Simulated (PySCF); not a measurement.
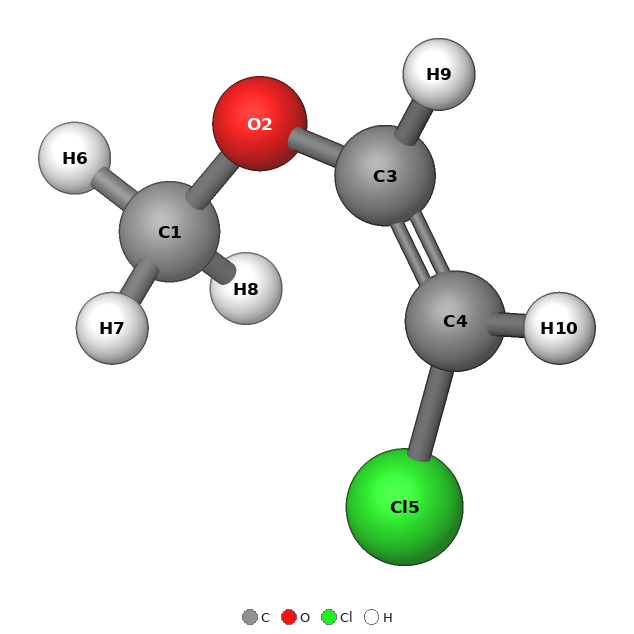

Computed geometry: PBE0-D3(BJ)/def2-SVP optimisation. No frequency run is at hand to confirm it as a minimum. Electric field gradients from the ground-state density, B3LYP/pcJ-1 (PySCF 2.14.0), non-relativistic apart from any core potentials.

Give the largest field-gradient component, the quadrupole coupling constant and the asymmetry for 17O at O2 (Q = −25.6 mb), 35Cl at Cl5 (Q = −81.7 mb), 2H at H6 (Q = 2.86 mb), 2H at H7 (Q = 2.86 mb).

```
atom  V_zz (a.u.)  e²qQ/h (MHz)     η
  O2        1.903        −11.45  0.55
 Cl5        3.943         −75.7  0.07
  H6        0.278         0.187  0.09
  H7        0.269         0.181  0.10
```

The B3LYP/pcJ-1 indirect spin-spin coupling run behind this (10 atoms in its input) took 14 s on one thread (processor not recorded).
